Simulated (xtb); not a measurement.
# HfNH₂F₃: energy and gradient calculation

The run: energy and gradient calculation of HfNH₂F₃, multiplicity 3, SMILES [NH2][Hf]([F])([F])[F]. Method and program: GFN2-xTB (xtb 6.7.1).

The geometry is that of the parent species in another charge or spin state. The geometry comes from this level: GFN2-xTB.

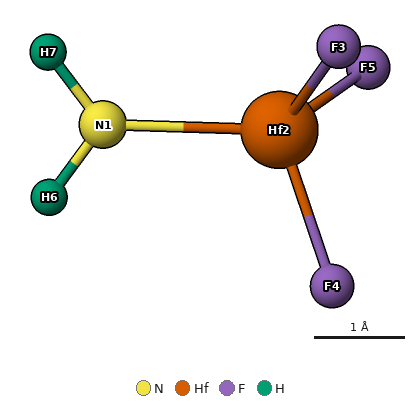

*The structure as given in the input (ball-and-stick view, seen on its broad side; atoms are numbered from 1 in the order of the input). Sticks mark near contacts.*

Bond lengths as drawn: F–Hf 1.85 Å, Hf–N 1.99 Å and H–N 1.02 Å.

Input file (coord)
```
$coord
     -1.294141141927      1.576277252334      1.320181567925  n
      0.738675044855     -0.819933268214     -0.737408928351  hf
      3.025923957057     -2.719410379643      1.106396851446  f
     -1.342933870465     -3.083655090164     -2.419057309395  f
      2.768996793153      0.546754459638     -3.236269371989  f
     -3.217107549085      1.713943800513      1.276226538266  h
     -0.679413233587      2.786023225536      2.689930652099  h
$end
```

Command:
```bash
xtb coord --json --chrg 0 --uhf 2 --gfn2 --grad > coord.out 2> xtb.err
```

Log
```
* xtb version 6.7.1
   ID    Z sym.   atoms
    1    7 n      1
    2   72 hf     2
    3    9 f      3-5
    4    1 h      6, 7

           -------------------------------------------------
          |                Calculation Setup                |
           -------------------------------------------------

          program call               : xtb coord --json --chrg 0 --uhf 2 --gfn2 --grad
          coordinate file            : coord
          omp threads                :                     1

           -------------------------------------------------
          |                 G F N 2 - x T B                 |
           -------------------------------------------------

      * Hamiltonian:
        H0-scaling (s, p, d)           1.850000    2.230000    2.230000
        zeta-weighting                 0.500000
      * Dispersion:
        s8                             2.700000
        a1                             0.520000
        a2                             5.000000
        s9                             5.000000
      * Repulsion:
        kExp                           1.500000    1.000000
        rExp                           1.000000
      * Coulomb:
        alpha                          2.000000
        third order                    shell-resolved
        anisotropic                    true
        a3                             3.000000
        a5                             4.000000
        cn-shift                       1.200000
        cn-exp                         4.000000
        max-rad                        5.000000

          ...................................................
          :                      SETUP                      :
          :.................................................:
          :  # basis functions                  28          :
          :  # atomic orbitals                  27          :
          :  # shells                           13          :
          :  # electrons                        32          :
          :  max. iterations                   250          :
          :  Hamiltonian                  GFN2-xTB          :
          :  restarted?                      false          :
          :  GBSA solvation                  false          :
          :  PC potential                    false          :
          :  electronic temp.          300.0000000     K    :
          :  accuracy                    1.0000000          :
          :  -> integral cutoff          0.2500000E+02      :
          :  -> integral neglect         0.1000000E-07      :
          :  -> SCF convergence          0.1000000E-05 Eh   :
          :  -> wf. convergence          0.1000000E-03 e    :
          :  Broyden damping             0.4000000          :
          :  net charge                          0          :
          :  unpaired electrons                  2          :
          ...................................................

 iter      E             dE          RMSdq      gap      omega  full diag
   1     -8.1586097 -0.815861E+01  0.327E+01    0.95       0.0  T
   2    -16.0049047 -0.784630E+01  0.226E+01    2.67       1.0  T
   3    -18.7988335 -0.279393E+01  0.123E+01    0.09       1.0  T
   4    -18.8583240 -0.594906E-01  0.115E+01    0.09       1.0  T
   5    -19.0909400 -0.232616E+00  0.105E+01    0.08       1.0  T
   6    -19.3826297 -0.291690E+00  0.831E+00    0.08       1.0  T
   7    -19.4354614 -0.528318E-01  0.756E+00    0.08       1.0  T
   8    -19.4710493 -0.355879E-01  0.528E+00    0.11       1.0  T
   9    -19.4431216  0.279277E-01  0.570E+00    0.10       1.0  T
  10    -19.4746185 -0.314970E-01  0.541E+00    0.10       1.0  T
  11    -19.4570929  0.175256E-01  0.547E+00    0.11       1.0  T
  12    -19.5038579 -0.467650E-01  0.501E+00    0.11       1.0  T
  13    -19.4257196  0.781383E-01  0.580E+00    0.11       1.0  T
  14    -19.6311950 -0.205475E+00  0.444E+00    0.12       1.0  T
  15    -19.6446862 -0.134912E-01  0.519E+00    0.13       1.0  T
  16    -19.6475357 -0.284955E-02  0.530E+00    0.13       1.0  T
  17    -19.6441974  0.333832E-02  0.553E+00    0.13       1.0  T
  18    -19.6468246 -0.262725E-02  0.522E+00    0.13       1.0  T
  19    -19.6767609 -0.299362E-01  0.395E+00    0.12       1.0  T
  20    -19.6755061  0.125483E-02  0.399E+00    0.12       1.0  T
  21    -19.6875920 -0.120860E-01  0.372E+00    0.12       1.0  T
  22    -19.7152349 -0.276429E-01  0.285E+00    0.11       1.0  T
  23    -19.7141802  0.105474E-02  0.288E+00    0.11       1.0  T
  24    -19.7100232  0.415696E-02  0.300E+00    0.12       1.0  T
  25    -19.7237779 -0.137547E-01  0.258E+00    0.11       1.0  T
  26    -19.6217686  0.102009E+00  0.379E+00    0.11       1.0  T
  27    -19.6503104 -0.285419E-01  0.345E+00    0.11       1.0  T
  28    -19.6451453  0.516514E-02  0.352E+00    0.11       1.0  T
  29    -19.6411944  0.395091E-02  0.356E+00    0.11       1.0  T
  30    -19.6519986 -0.108042E-01  0.342E+00    0.11       1.0  T
  31    -19.7552095 -0.103211E+00  0.145E+00    0.11       1.0  T
  32    -19.6762030  0.790064E-01  0.301E+00    0.11       1.0  T
  33    -19.6980460 -0.218429E-01  0.265E+00    0.11       1.0  T
  34    -19.7093793 -0.113333E-01  0.242E+00    0.11       1.0  T
  35    -19.7665456 -0.571663E-01  0.857E-01    0.11       1.0  T
  36    -19.7579789  0.856668E-02  0.125E+00    0.11       1.0  T
  37    -19.7571991  0.779827E-03  0.127E+00    0.11       1.0  T
  38    -19.7642986 -0.709957E-02  0.948E-01    0.11       1.0  T
  39    -19.7641100  0.188671E-03  0.963E-01    0.11       1.0  T
  40    -19.7588289  0.528107E-02  0.121E+00    0.11       1.0  T
  41    -19.7682040 -0.937514E-02  0.681E-01    0.11       1.0  T
  42    -19.7664823  0.172171E-02  0.798E-01    0.11       1.0  T
  43    -19.7699653 -0.348300E-02  0.529E-01    0.11       1.0  T
  44    -19.7717870 -0.182168E-02  0.322E-01    0.11       1.0  T
  45    -19.7717919 -0.490057E-05  0.321E-01    0.11       1.0  T
  46    -19.7712225  0.569396E-03  0.405E-01    0.11       1.0  T
  47    -19.7710087  0.213797E-03  0.427E-01    0.11       1.0  T
  48    -19.7698548  0.115389E-02  0.543E-01    0.11       1.0  T
  49    -19.7699332 -0.784030E-04  0.534E-01    0.11       1.0  T
  50    -19.7713390 -0.140578E-02  0.376E-01    0.11       1.0  T
  51    -19.7714414 -0.102390E-03  0.359E-01    0.11       1.0  T
  52    -19.7715421 -0.100737E-03  0.352E-01    0.11       1.0  T
  53    -19.7724111 -0.868942E-03  0.194E-01    0.11       1.0  T
  54    -19.7727185 -0.307400E-03  0.847E-02    0.11       1.0  T
  55    -19.7727719 -0.533891E-04  0.504E-02    0.11       1.0  T
  56    -19.7727379  0.340096E-04  0.775E-02    0.11       1.0  T
  57    -19.7727191  0.187610E-04  0.887E-02    0.11       1.0  T
  58    -19.7727183  0.806691E-06  0.891E-02    0.11       1.0  T
  59    -19.7727035  0.147598E-04  0.947E-02    0.11       1.0  T
  60    -19.7727361 -0.326206E-04  0.746E-02    0.11       1.0  T
  61    -19.7727739 -0.377813E-04  0.433E-02    0.11       1.0  T
  62    -19.7727817 -0.773873E-05  0.340E-02    0.11       1.1  T
  63    -19.7727890 -0.733353E-05  0.222E-02    0.11       1.7  T
  64    -19.7727932 -0.415553E-05  0.109E-02    0.11       3.5  T
  65    -19.7727938 -0.669271E-06  0.711E-03    0.11       5.3  T
  66    -19.7727940 -0.207257E-06  0.479E-03    0.11       7.9  T
  67    -19.7727941 -0.858163E-07  0.345E-03    0.11      10.9  T
  68    -19.7727942 -0.419429E-07  0.257E-03    0.11      14.7  T
  69    -19.7727942 -0.189926E-07  0.222E-03    0.11      17.0  T
  70    -19.7727942 -0.136425E-07  0.189E-03    0.11      20.0  T
  71    -19.7727942 -0.250104E-07  0.103E-03    0.11      36.6  T
  72    -19.7727942  0.325297E-07  0.204E-03    0.11      18.5  T
  73    -19.7727942 -0.420622E-07  0.341E-04    0.11     110.7  T
  74    -19.7727942 -0.101754E-08  0.141E-04    0.11     268.6  T

   *** convergence criteria satisfied after 74 iterations ***

         #    Occupation            Energy/Eh            Energy/eV
      -------------------------------------------------------------
         1        2.0000           -0.8643588             -23.5204
       ...           ...                  ...                  ...
        11        1.9938           -0.4966310             -13.5140
        12        1.9927           -0.4964816             -13.5100
        13        1.9728           -0.4952076             -13.4753
        14        1.9651           -0.4949656             -13.4687
        15        1.8849           -0.4937485             -13.4356
        16        1.1907           -0.4904374             -13.3455
        17        0.8934           -0.2961273              -8.0580 (HOMO)
        18        0.1066           -0.2920886              -7.9481 (LUMO)
        19                         -0.2672614              -7.2726
        20                         -0.2566485              -6.9838
        21                         -0.2504329              -6.8146
        22                         -0.0839166              -2.2835
       ...                                ...                  ...
        27                          0.4311289              11.7316
      -------------------------------------------------------------
                  HL-Gap            0.0040387 Eh            0.1099 eV
             Fermi-level           -0.3929592 Eh          -10.6930 eV

 transition dipole moment (au) for excitation:          16          17
     X       Y       Z
  -0.0473   0.0514  -0.1126  total (au/Debye):    0.133   0.337
 dE (eV)             :    5.287
 oscillator strength :  0.32174E-02

 SCC (total)                   0 d,  0 h,  0 min,  0.015 sec
 SCC setup                      ...        0 min,  0.000 sec (  0.452%)
 Dispersion                     ...        0 min,  0.000 sec (  0.176%)
 classical contributions        ...        0 min,  0.000 sec (  0.085%)
 integral evaluation            ...        0 min,  0.001 sec (  4.425%)
 iterations                     ...        0 min,  0.012 sec ( 79.303%)
 molecular gradient             ...        0 min,  0.001 sec (  8.223%)
 printout                       ...        0 min,  0.001 sec (  7.278%)

         :::::::::::::::::::::::::::::::::::::::::::::::::::::
         ::                     SUMMARY                     ::
         :::::::::::::::::::::::::::::::::::::::::::::::::::::
         :: total energy             -19.709192904495 Eh    ::
         :: gradient norm              0.032408952594 Eh/a0 ::
         :: HOMO-LUMO gap              0.109898286941 eV    ::
         ::.................................................::
         :: SCC energy               -19.772791956610 Eh    ::
         :: -> isotropic ES            0.063743183187 Eh    ::
         :: -> anisotropic ES         -0.001801912984 Eh    ::
         :: -> anisotropic XC          0.003799997891 Eh    ::
         :: -> dispersion             -0.002393915595 Eh    ::
         :: repulsion energy           0.063599052115 Eh    ::
         :: add. restraining           0.000000000000 Eh    ::
         :: total charge               0.000000000001 e     ::
         :::::::::::::::::::::::::::::::::::::::::::::::::::::

           -------------------------------------------------
          |                Property Printout                |
           -------------------------------------------------

    * Orbital Energies and Occupations

         #    Occupation            Energy/Eh            Energy/eV
      -------------------------------------------------------------
         1        2.0000           -0.8643588             -23.5204
       ...           ...                  ...                  ...
         5        2.0000           -0.5851843             -15.9237
         6        2.0000           -0.5776268             -15.7180
         7        2.0000           -0.5102815             -13.8855
         8        2.0000           -0.5058644             -13.7653
         9        2.0000           -0.5021407             -13.6639
        10        1.9999           -0.5007436             -13.6259
        11        1.9938           -0.4966310             -13.5140
        12        1.9927           -0.4964816             -13.5100
        13        1.9728           -0.4952076             -13.4753
        14        1.9651           -0.4949656             -13.4687
        15        1.8849           -0.4937485             -13.4356
        16        1.1907           -0.4904374             -13.3455
        17        0.8934           -0.2961273              -8.0580 (HOMO)
        18        0.1066           -0.2920886              -7.9481 (LUMO)
        19                         -0.2672614              -7.2726
        20                         -0.2566485              -6.9838
        21                         -0.2504329              -6.8146
        22                         -0.0839166              -2.2835
        23                          0.1105437               3.0080
        24                          0.1626195               4.4251
        25                          0.2696914               7.3387
        26                          0.3208578               8.7310
        27                          0.4311289              11.7316
      -------------------------------------------------------------
                  HL-Gap            0.0040387 Eh            0.1099 eV
             Fermi-level           -0.3929592 Eh          -10.6930 eV

     #   Z          covCN         q      C6AA      α(0)
     1   7 n        2.465    -0.310    28.065     7.867
     2  72 hf       2.683     0.716   155.638    27.129
     3   9 f        0.638    -0.292    12.256     4.131
     4   9 f        0.638    -0.294    12.286     4.136
     5   9 f        0.638    -0.288    12.215     4.124
     6   1 h        0.874     0.238     0.929     1.509
     7   1 h        0.869     0.230     0.963     1.536

 Mol. C6AA /au·bohr⁶  :        861.502379
 Mol. C8AA /au·bohr⁸  :      60785.894032
 Mol. α(0) /au        :         50.434283

Wiberg/Mayer (AO) data.
largest (>0.10) Wiberg bond orders for each atom

 ---------------------------------------------------------------------------
     #   Z sym  total        # sym  WBO       # sym  WBO       # sym  WBO
 ---------------------------------------------------------------------------
     1   7 n    2.906 --     7 h    0.908     6 h    0.904     2 hf   0.732
                             5 f    0.124     3 f    0.124     4 f    0.114
     2  72 hf   3.367 --     3 f    0.855     4 f    0.855     5 f    0.854
                             1 n    0.732
     3   9 f    1.089 --     2 hf   0.855     1 n    0.124
     4   9 f    1.071 --     2 hf   0.855     1 n    0.114
     5   9 f    1.090 --     2 hf   0.854     1 n    0.124
     6   1 h    0.943 --     1 n    0.904
     7   1 h    0.947 --     1 n    0.908
 ---------------------------------------------------------------------------

Topologies differ in total number of bonds
Writing topology from bond orders to xtbtopo.mol

molecular dipole:
                 x           y           z       tot (Debye)
 q only:       -1.276       1.516       1.307
   full:       -1.427       1.756       1.505       6.907
molecular quadrupole (traceless):
                xx          xy          yy          xz          yz          zz
 q only:        0.050      -1.206       0.237      -0.914       1.838      -0.287
  q+dip:        0.314      -1.624       0.065      -1.272       2.575      -0.379
   full:       -0.962      -1.381       1.083      -1.033       2.104      -0.121

           -------------------------------------------------
          | TOTAL ENERGY              -19.709192904495 Eh   |
          | GRADIENT NORM               0.032408952594 Eh/α |
          | HOMO-LUMO GAP               0.109898286941 eV   |
           -------------------------------------------------

------------------------------------------------------------------------
------------------------------------------------------------------------
 total:
 *  cpu-time:     0 d,  0 h,  0 min,  0.023 sec
 * ratio c/w:     1.000 speedup
 SCF:
 *  cpu-time:     0 d,  0 h,  0 min,  0.015 sec
 * ratio c/w:     1.000 speedup
```

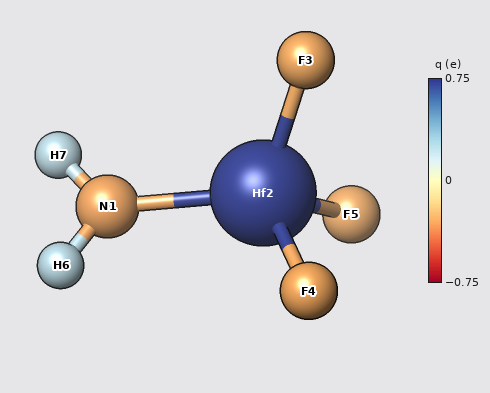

*Mulliken charges, as the colour of each atom (ball-and-stick view, seen at a tilt; atoms are numbered from 1 in the order of the input).*

By element: N −0.31, Hf +0.72, F −0.29 and H +0.23 to +0.24 e.

Results in brief

```csv
quantity,value
outcome,converged
electrons treated,32
total energy,−19.709193 hartree
dispersion energy,−0.002394 hartree
basis functions,28
largest force,1.138 eV/Å
dipole moment,6.91 D
hardware,"1 thread of Intel Xeon (Sapphire Rapids), 64 GiB of memory available, shared host"
peak memory,0.069 GiB
```
